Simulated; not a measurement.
# CCSD(T)/def2-SVP run of Si2H4ClF (SMILES F[SiH]([SiH3])Cl)

What is the electronic atomisation energy of Si2H4ClF at CCSD(T)/def2-SVP? 

The calculation is run with an electronic-structure code.

68 further runs of the same task are left out: 68 set aside as unsound or not needed. Runs told in other sessions of the task aren't counted.

## Step 1: The structure to begin with

Si2H4ClF has 8 atoms, charge 0, and is taken as a singlet. SMILES: `F[SiH]([SiH3])Cl`. Geometry: relaxed at PBE0-D4/def2-TZVP.

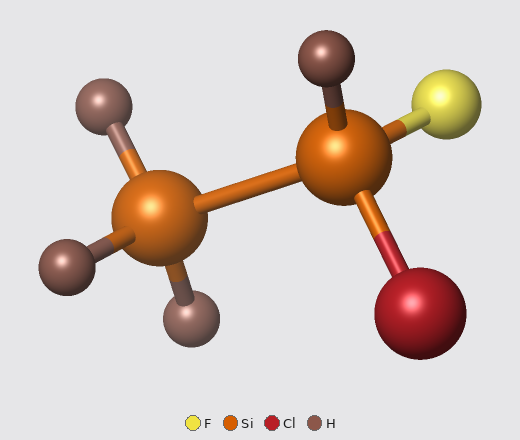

The structure, seen from a chosen angle (fluorine yellow, silicon orange, chlorine red, hydrogen brown).

## Step 2: The energy at CCSD(T)/def2-SVP

in.yaml

```yaml
crystal:
  periodic: [false, false, false]
  atoms:
    - {symbol: F, position_ang: [-1.329000, 1.796800, 0.161200]}
    - {symbol: Si, position_ang: [-0.382900, 0.812800, -0.667700]}
    - {symbol: Si, position_ang: [0.539000, -0.793000, 0.761300]}
    - {symbol: Cl, position_ang: [-1.534100, -0.130100, -2.075900]}
    - {symbol: H, position_ang: [0.596600, 1.655400, -1.392300]}
    - {symbol: H, position_ang: [1.355700, -0.131100, 1.812300]}
    - {symbol: H, position_ang: [1.403500, -1.693800, -0.044400]}
    - {symbol: H, position_ang: [-0.556600, -1.574100, 1.389600]}
basis:
  gaussian: {orbitals: def2-SVP}
correlation: {method: ccsd_t, frozen_orbitals: {Cl: 5, F: 1, H: 0, Si: 5}}
accuracy: high
scf: {omitted_lower_state_checks: [cluster_reference, increment]}
```

The run is started by

```bash
$ dft run in.yaml --threads 1 --pin off --max-ram 3480MiB --events-out events.jsonl --progress --plain --runs-dir runs
```

The program printed, shortened:

```text
Warning: RAYON_NUM_THREADS=1 ignored (pool sized by the plan → 1); use --threads N
Functional definition: HF
  name "HF"
[...]
1801 factors; integrals over basis functions are off by at most 8.2e-9 eV
[...]
mean field -30989.03213763 eV, -1138.8259259375 hartree, gradient 8.6e-9 eV, S^2 0.000000; 0 other end points of the search recorded, 0 dependent functions left out
16 core orbitals not correlated: weight in the atoms' cores, before any rotation towards them, 1.000 or more for the frozen orbitals, at most 0.000 for the correlated occupied ones
reference -30989.03213763 eV, -1138.8259259375 hartree; 13, 13 occupied and 59, 59 virtual orbitals, 1801 factors
second order -13.94125694 eV of doubles, -0.00000000 eV of singles
cycle   1  -14.80400680 eV  change   -8.6e-1 eV  update   9.0e-2
[...]
cycle  19  -15.27609420 eV  change   -2.0e-9 eV  update   2.6e-9
perturbative correction -0.30660433 eV, -0.0112675014 hartree
Total energy: -31004.61483616 eV, -1139.3985795461 hartree
Checks for a lower state left out: cluster_reference, increment
```

Wall time 15 s (1 thread of Arm Neoverse V1, shared host); peak memory 0.43 GiB.

## Step 3: The Cl atom, same level

molecule.yaml

```yaml
basis:
  gaussian:
    orbitals: def2-SVP
crystal:
  periodic: [false, false, false]
  atoms:
    - symbol: Cl
      position_ang: [0.000000, 0.000000, 0.000000]
scf:
  omitted_lower_state_checks: [cluster_reference, increment]
magnetization:
  spin_polarized: true
  initial_magnetization: 1
accuracy: high
correlation:
  method: ccsd_t
  frozen_orbitals: {Cl: 5}
```

Run the same way, it converges to -459.44599 Eh (log not shown).

## Step 4: The F atom

in.yaml

```yaml
basis:
  gaussian:
    orbitals: def2-SVP
crystal:
  periodic: [false, false, false]
  atoms:
    - {symbol: F, position_ang: [0.000000, 0.000000, 0.000000]}
magnetization:
  spin_polarized: true
  initial_magnetization: 1
correlation:
  method: ccsd_t
  frozen_orbitals: {F: 1}
accuracy: high
scf:
  omitted_lower_state_checks: [cluster_reference, increment]
```

Run the same way, it converges to -99.43472 Eh (log not shown).

## Step 5: The H atom: a single-point energy at UHF/def2-SVP

run.yaml

```yaml
crystal:
  periodic: [false, false, false]
  atoms:
    - symbol: H
      position_ang: [0.000000, 0.000000, 0.000000]
basis:
  gaussian:
    orbitals: def2-SVP
magnetization:
  spin_polarized: true
  initial_magnetization: 1
hamiltonian:
  xc: hf
accuracy: high
```

Run the same way, it converges to -0.49928 Eh (log not shown).

## Step 6: The Si atom at the same level

input.yaml

```yaml
crystal:
  periodic: [false, false, false]
  atoms:
    - {symbol: Si, position_ang: [0.000000, 0.000000, 0.000000]}
basis:
  gaussian: {orbitals: def2-SVP}
magnetization: {spin_polarized: true, initial_magnetization: 2}
correlation: {method: ccsd_t, frozen_orbitals: {Si: 5}}
accuracy: high
scf: {omitted_lower_state_checks: [cluster_reference, increment]}
```

Run the same way, it converges to -288.81556 Eh (log not shown).

## Step 7: Summary of results

At CCSD(T)/def2-SVP, 16 core orbitals frozen:

```
                                              quantity           value
                                molecule: total energy  -1139.39858 Eh
molecule: correlation energy (16 core orbitals frozen)      -572.7 mEh
                              molecule: (T) correction      -11.27 mEh
                               molecule: T1 diagnostic           0.011
                                 Cl atom: total energy   -459.44599 Eh
  Cl atom: correlation energy (5 core orbitals frozen)      -126.7 mEh
                               Cl atom: (T) correction       -1.03 mEh
            Cl atom: ⟨S²⟩ of the reference determinant           0.755
                                Cl atom: T1 diagnostic           0.005
                                  F atom: total energy    -99.43472 Eh
    F atom: correlation energy (1 core orbital frozen)      -150.7 mEh
                                F atom: (T) correction       -0.92 mEh
             F atom: ⟨S²⟩ of the reference determinant           0.752
                                 F atom: T1 diagnostic           0.003
                                  H atom: total energy     -0.49928 Eh
                                          H atom: ⟨S²⟩           0.750
                                 Si atom: total energy   -288.81556 Eh
  Si atom: correlation energy (5 core orbitals frozen)       -62.4 mEh
                               Si atom: (T) correction       -0.98 mEh
            Si atom: ⟨S²⟩ of the reference determinant           2.009
                                Si atom: T1 diagnostic           0.010
                         electronic atomisation energy       24.208 eV
```

In words: Taking the molecule apart into free atoms costs 24.21 eV (558 kcal/mol), before zero-point energy and without spin-orbit coupling. The triples (molecule) make up 2.0 % of the correlation energy. The triples (Cl atom) make up 0.8 % of the correlation energy. The triples (F atom) make up 0.6 % of the correlation energy. The triples (Si atom) make up 1.6 % of the correlation energy.
